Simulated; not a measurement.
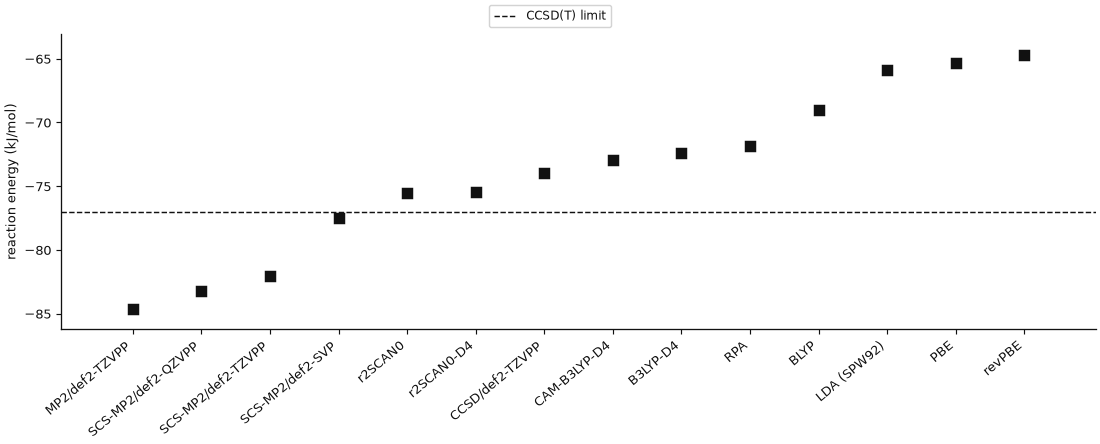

Electronic reaction energy of Si₂H₅F (F[SiH2][SiH3]) + H₂Se ([SeH2]) → SiH₃SeF (F[SiH2][SeH]) + SiH₄ ([SiH4]) (SMILES in brackets) at several levels (functionals in def2-TZVPP unless a basis is named), isolated molecules at PBE0-D4 triple-zeta geometries, minima by their frequencies, no zero-point or thermal terms. The line is frozen-core CCSD(T) at the basis limit (MP2 extrapolated from triple and quadruple zeta, plus CCSD(T) less MP2 in a smaller set). RPA holds a correlation term that converges slowly with the basis, so part of the distance to the limit is basis error. No dispersion term is added to r2SCAN0, BLYP, PBE and revPBE. The distance of MP2/def2-TZVPP, SCS-MP2/def2-QZVPP, SCS-MP2/def2-TZVPP, SCS-MP2/def2-SVP and CCSD/def2-TZVPP to the limit includes basis error.

Q: What range do the values span, the line included?

A: From −84.6 kJ/mol (MP2/def2-TZVPP) to −64.7 kJ/mol (revPBE).

Q: Which level comes closest to the line (CCSD(T) limit), and which misses most?

A: Closest SCS-MP2/def2-SVP (−77.5 kJ/mol), against −77.0 kJ/mol; farthest revPBE (−64.7 kJ/mol).

Known limits of this run: no scalar relativity up to krypton; outer-core shells are correlated without core-valence functions, which makes the correlated values less sure.
